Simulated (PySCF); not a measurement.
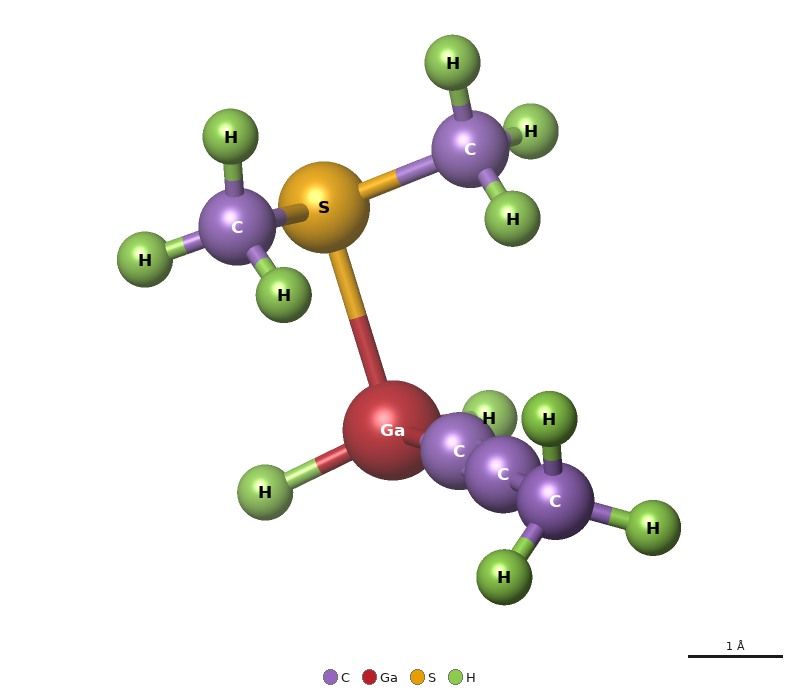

A ball-and-stick model of a molecule. Multiple sticks mark multiple bonds (one Kekulé form).

The geometry was computed by an optimisation with GFN2-xTB. No frequency run is at hand to confirm it as a minimum.

Which formula does it have?

C5H11GaS, 18 atoms: 5 carbon, 11 hydrogen, 1 gallium and 1 sulfur.

Name functional groups in it.

Among them: alkyne.

The parts below concern this one geometry. Atoms keep their numbers from picture to picture.

**Geometry**

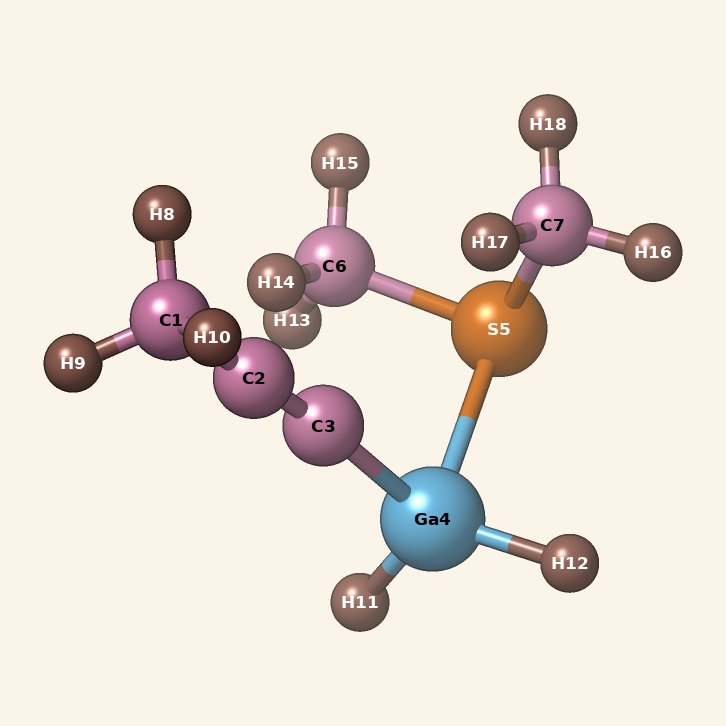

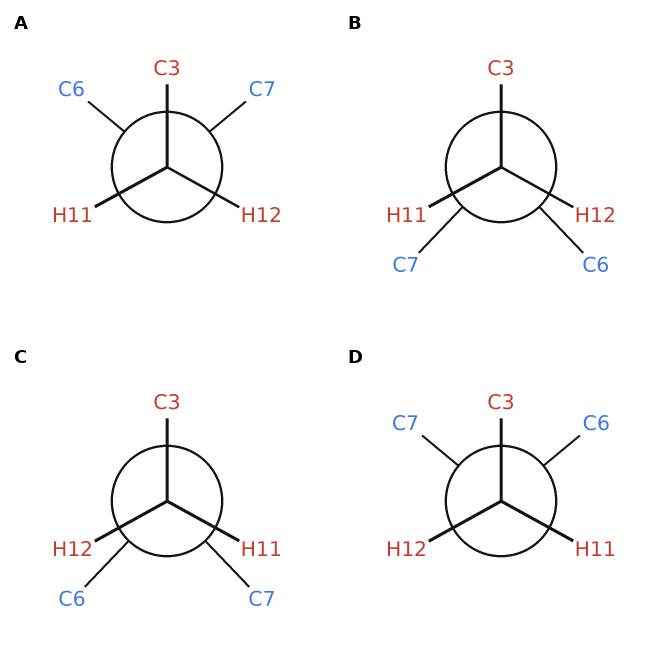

Distant atoms are faded towards the background colour. Bonds that would overlap in a projection are set slightly apart. No frequency run is at hand to confirm it as a minimum.

Which Newman projection shows the view along Ga4–S5, with Ga4 in front?

A. The torsion angle C3–Ga4–S5–C6 is −50°, synclinal (gauche).

**NMR shielding**

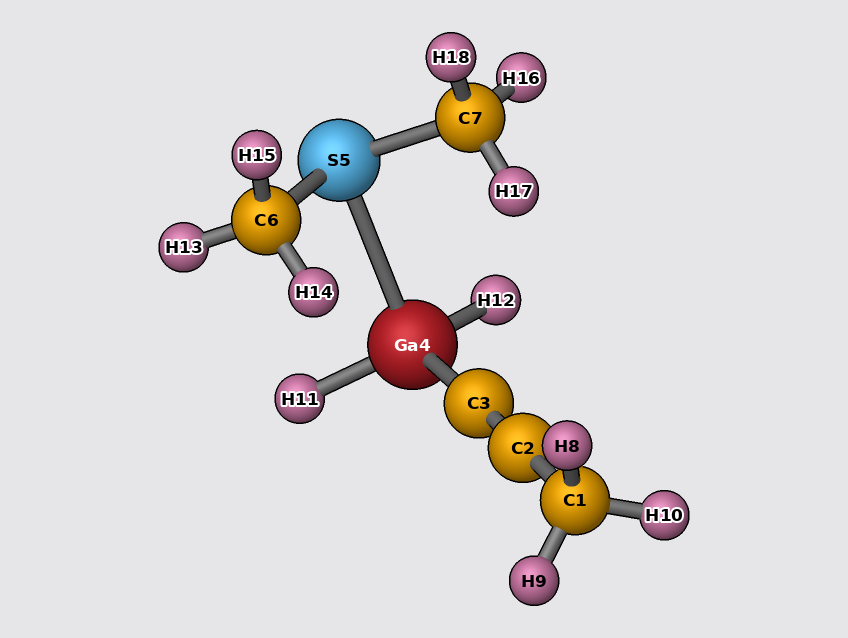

No frequency run is at hand to confirm it as a minimum. Level of theory: GIAO PBE0/pcSseg-1 NMR shielding, non-relativistic, gas phase (PySCF 2.14.0). Principal shieldings σ11 ≤ σ22 ≤ σ33, span Ω = σ33 − σ11, skew κ = 3(σiso − σ22)/Ω.

Which C atom has the most anisotropic shielding?

C2, with a span of 297 ppm.

Give the shielding tensors of the C atoms.

```tsv
atom	σ11	σ22	σ33	σiso	Ω	κ
C1	172.0	172.5	197.3	180.6	25.2	0.96
C2	−28.9	−23.7	268.3	71.9	297.2	0.97
C3	0.0	6.6	268.6	91.7	268.6	0.95
C6, C7	146.1	152.8	187.0	162.0	40.8	0.67
```

Shieldings and span in ppm.

**Electronic properties**

No frequency run is at hand to confirm it as a minimum. Level of theory: PBE0/pcSseg-1, gas phase (PySCF 2.14.0).

Predict the main results.

- dipole moment: 4.52 D
- HOMO energy (Kohn–Sham orbital): −6.97 eV
- LUMO energy (Kohn–Sham orbital): 0.11 eV
- HOMO–LUMO gap: 7.09 eV

**Charges**

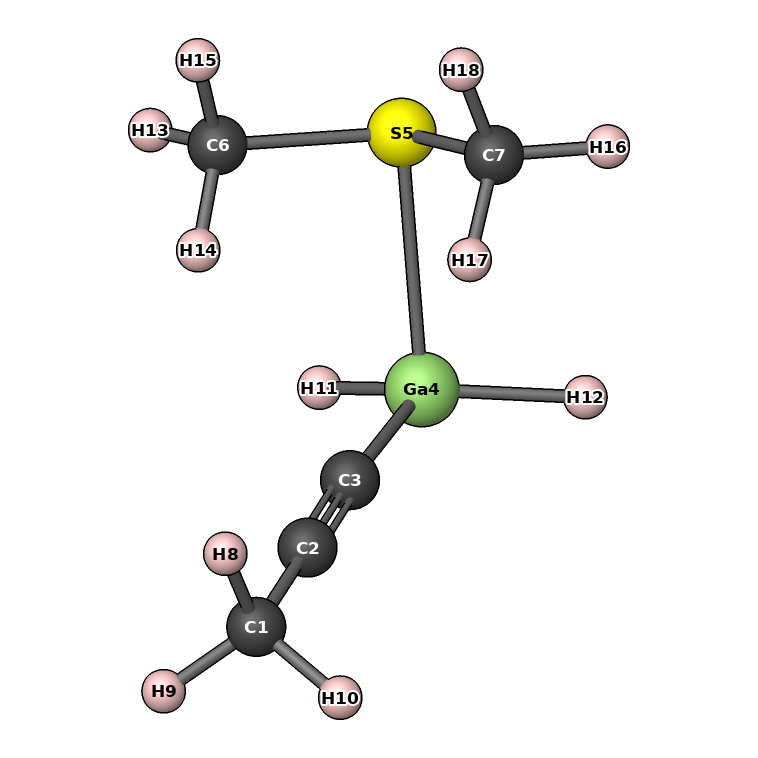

The questions are on Mulliken charges. No frequency run is at hand to confirm it as a minimum. Method: PBE0/pcSseg-1, gas phase (PySCF 2.14.0).

List the Mulliken charges.

```csv
atom,value (e)
C1,−0.15
C2,−0.24
C3,−0.46
Ga4,0.47
S5,−0.09
C6,−0.37
C7,−0.37
H8,0.14
H9,0.15
H10,0.15
H11,−0.13
H12,−0.13
H13,0.17
H14,0.19
H15,0.15
H16,0.17
H17,0.19
H18,0.15
```

**Quadrupole coupling**

No frequency run is at hand to confirm it as a minimum. Electric field gradients from the ground-state density, PBE0/pcSseg-1 (PySCF 2.14.0), non-relativistic apart from any core potentials.

Give the largest field-gradient component, the quadrupole coupling constant and the asymmetry for 69Ga at Ga4 (Q = 171 mb), 33S at S5 (Q = −67.81 mb), 2H at H8 (Q = 2.86 mb), 2H at H9 (Q = 2.86 mb), 2H at H11 (Q = 2.86 mb), 2H at H13 (Q = 2.86 mb).

```json
{"atom": "Ga4", "V_zz (a.u.)": "2.649", "e²qQ/h (MHz)": "106.4", "η": "0.36"}
{"atom": "S5", "V_zz (a.u.)": "−2.226", "e²qQ/h (MHz)": "35.5", "η": "0.77"}
{"atom": "H8", "V_zz (a.u.)": "0.309", "e²qQ/h (MHz)": "0.207", "η": "0.02"}
{"atom": "H9", "V_zz (a.u.)": "0.308", "e²qQ/h (MHz)": "0.207", "η": "0.02"}
{"atom": "H11", "V_zz (a.u.)": "0.122", "e²qQ/h (MHz)": "0.082", "η": "0.05"}
{"atom": "H13", "V_zz (a.u.)": "0.311", "e²qQ/h (MHz)": "0.209", "η": "0.06"}
```

Mulliken values depend strongly on the basis set and can even reverse the polarity of a bond. The geometry is semi-empirical. Around Ga such bond lengths and angles can be off by a tenth of an ångström or more and by several degrees, and values that hang on the shape move with them.

Cost: the PBE0/pcSseg-1 NMR shielding run behind this (18 atoms in its input) took 37 s on one thread (processor not recorded).
